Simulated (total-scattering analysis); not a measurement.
# Liquid Cu₈₁Zr₁₉: how large must the simulated box be?

Here are four simulated samples of liquid Cu₈₁Zr₁₉ at 1850 K that differ in the number of atoms. The method: classical molecular dynamics, Finnis-Sinclair Cu-Zr potential (Mendelev, file CuZr_mm.eam.fs of the LAMMPS distribution). Each curve is an average over some 8 ps.

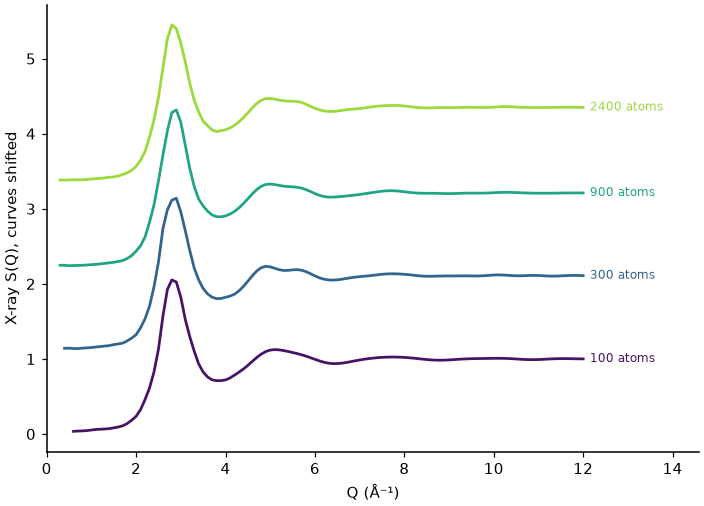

| number of atoms | density (g/cm³) | highest peak of S(Q) (Å⁻¹) | S there |
| --- | --- | --- | --- |
| 100 | 7.32 | 2.83 | 2.06 |
| 300 | 7.33 | 2.86 | 2.04 |
| 900 | 7.31 | 2.87 | 2.12 |
| 2400 | 7.32 | 2.83 | 2.10 |

A box of edge L only holds waves with Q of 2π/L and up: 0.54 Å⁻¹ for 100 atoms, 0.19 Å⁻¹ for 2400. So a larger box shows more of S(Q) at small Q.

Wall times in the study that this comes from, which may hold more runs than are used here (LAMMPS), all on 1 thread of Intel Xeon 6975P-C (Granite Rapids), shared host:

| run | formula | atoms | wall time |
| --- | --- | --- | --- |
| dynamics of 14140 steps in all | Zr19Cu81 | 100 | 3.8 s |
| dynamics of 14145 steps in all | Zr29Cu121 | 300 | 12 s |
| dynamics of 14140 steps in all | Zr29Cu121 | 900 | 33 s |
| dynamics of 14159 steps in all | Zr29Cu121 | 2400 | 89 s |
